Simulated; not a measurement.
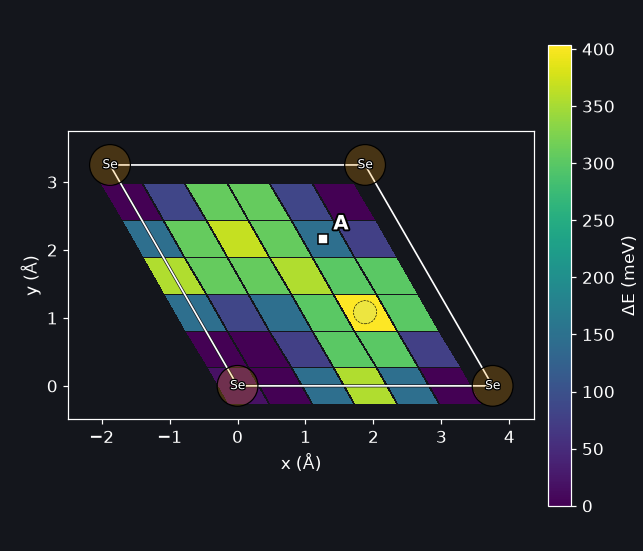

Cl on a two-dimensional sheet of ZrSe₂ of the 1T type (3 atoms of substrate and one adsorbate in a 1 × 1 cell). Cl is moved over the surface cell at a fixed height above a rigid substrate; the origin of the map has the adsorbate above Se2; the height is held at 2.20 Å. Places are given modulo a cell vector. The map is drawn in real space over the plane of the surface. The grid has 6 × 6 points; 10 points were computed and 26 follow by symmetry. Energies: meV, counted from the lowest grid point. The magnetic moment jumps between some neighbouring points. With one adsorbate in each 1 × 1 cell, its nearest image is 3.8 Å away, so neighbouring adsorbates interact. At a fixed height the lowest place need not be the adsorption site. Theory: DFT PBE+D3(BJ), scalar-relativistic, plane waves, PAW. Settings: cutoff 420 eV, k-mesh 9×9×1, gaussian smearing 0.05 eV, spin-polarised.

In the figure: one coloured cell a grid point, labelled circles for the atoms of the top layer and small ones for the second layer, the outline of one cell of the plane, the point A.

Is A at rest? If not, where is it pushed?

Answer. A, at (4/6, 4/6) of the cell vectors, is not a stationary point. The computed force is 0.4 eV/Å in the plane, pointing up and right in the picture (components 0.21 and 0.34 eV/Å).

PAW datasets: the set soft_1.

Time and hardware: the run behind this (4 atoms in its input) needed 16 min of wall time on one thread of Intel Xeon Platinum 8259CL (Skylake/Cascade Lake). Command: `dft run input.yaml --threads 1 --pin off --max-ram 3072MiB --backend cpu --events-out ev --progress --plain --runs-dir out`. The host was shared with other jobs. The program was a development build.
